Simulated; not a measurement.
## Run report: Fm, atomic calculation

A free Fm atom in the configuration [Rn] 5f12 7s2 (5f5/2: 6, 5f7/2: 6). Computed at this level: Dirac Kohn-Sham, PBE, spin-unpolarised, spherical densities, finite nucleus (the in-house radial solver).

Results in brief:

```
                       quantity                      value
                        outcome                  converged
                   total energy        −34881.2177 hartree
                 kinetic energy         44891.1640 hartree
        electron–nucleus energy        −92072.8446 hartree
                 Hartree energy         12861.3805 hartree
    exchange–correlation energy        −560.917638 hartree
radius at density 0.001 e/bohr³                  5.02 bohr
                 SCF iterations                         16
                       hardware  1 CPU thread, shared host
```

The input:
```
Z 100
configuration [Rn] 5f12 7s2
relativity Dirac
functional pbe,pbe
spin unpolarised
j_filling energy
nucleus finite rms 5.8852 fm
c 137.035999084
```

Energies in input and log are in hartree, lengths in bohr (the nuclear radius in fm).

The program's output:
```
1s1/2   1   2.0000       -5223.42176118
2s1/2   1   2.0000       -1007.86024246
2p1/2   1   2.0000        -976.25849174
2p3/2   1   4.0000        -761.41575375
3s1/2   1   2.0000        -260.93580606
3p1/2   1   2.0000        -246.12524771
3p3/2   1   4.0000        -195.55219993
3d3/2   1   4.0000        -172.19864560
3d5/2   1   6.0000        -162.48050215
4s1/2   1   2.0000         -69.51870466
4p1/2   1   2.0000         -62.59698320
4p3/2   1   4.0000         -48.86903490
4d3/2   1   4.0000         -37.92799489
4d5/2   1   6.0000         -35.49041672
4f5/2   1   6.0000         -21.07307147
4f7/2   1   8.0000         -20.39608204
5s1/2   1   2.0000         -15.91789730
5p1/2   1   2.0000         -13.05221536
5p3/2   1   4.0000          -9.50014378
5d3/2   1   4.0000          -5.30184918
5d5/2   1   6.0000          -4.77675740
5f5/2   1   6.0000          -0.21534120
5f7/2   1   6.0000          -0.14365645
6s1/2   1   2.0000          -2.18156442
6p1/2   1   2.0000          -1.33277419
6p3/2   1   4.0000          -0.79729569
7s1/2   1   2.0000          -0.14892819
Etot -34881.217710349374
Ekin 44891.164007552434
Encl -92072.84458827882
Eh 12861.380507988117
Exc -560.9176376110984
err 3.576409929446136e-09
it 16
```

Slater integrals of the outer shells (hartree):

```csv
integral,value
"F0(5f7/2,5f7/2)",0.8001
"F2(5f7/2,5f7/2)",0.3880
"F4(5f7/2,5f7/2)",0.2511
"F6(5f7/2,5f7/2)",0.1837
"F0(5f7/2,7s1/2)",0.3004
"G3(5f7/2,7s1/2)",0.0155
"F0(5f7/2,5f5/2)",0.8162
"F2(5f7/2,5f5/2)",0.3970
```

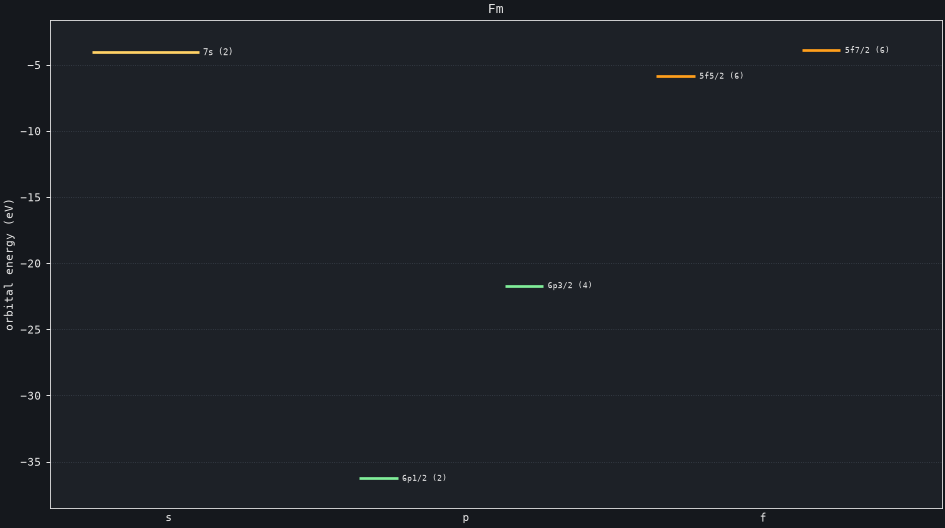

Figure 1. The outer levels are drawn by angular momentum (occupations in brackets, the lower j at the left of each column). The highest occupied level is 5f7/2 at −3.91 eV. The highest 3 occupied levels, from the top down, are 5f7/2 (−3.91 eV), 7s (−4.05 eV), 5f5/2 (−5.86 eV). Spin-orbit splittings: 5f 1.95 eV, 6p 14.6 eV.

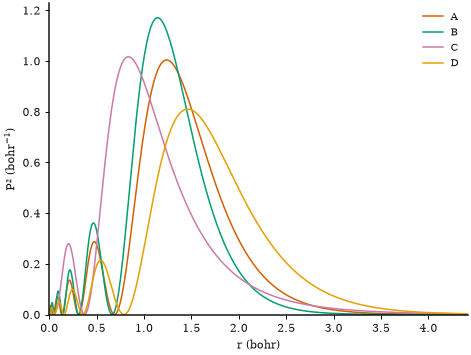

Figure 2. The radial probability densities P² (large components) of 6p1/2, 6s, 6p3/2 and 5f7/2. A is 6p1/2; B is 6s; C is 5f7/2; D is 6p3/2. 5f7/2: outer maximum at 0.836 bohr, ⟨r⟩ = 1.16 bohr, 1 node, eigenvalue −3.91 eV; 6s: outer maximum at 1.14 bohr, ⟨r⟩ = 1.26 bohr, 5 nodes, eigenvalue −59.4 eV; 6p1/2: outer maximum at 1.24 bohr, ⟨r⟩ = 1.40 bohr, 4 nodes, eigenvalue −36.3 eV; 6p3/2: outer maximum at 1.46 bohr, ⟨r⟩ = 1.70 bohr, 4 nodes, eigenvalue −21.7 eV. The innermost lobes are too small to be seen at this scale.

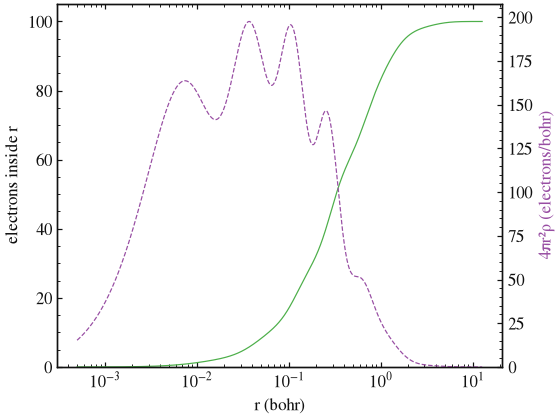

Figure 3. The number of electrons inside radius r (solid) and the radial density 4πr²ρ (dashed). The count levels off at 100 electrons. Half of them lie within 0.329 bohr, 90 % within 1.35 bohr and 99 % within 3.77 bohr. The radial density has minima at 0.0160, 0.0653 and 0.183 bohr, where the count stands at 2.1, 10.8 and 30.3; these part the shells that the density resolves.

The run behind this took 0.23 s of wall time on one thread (processor not recorded).
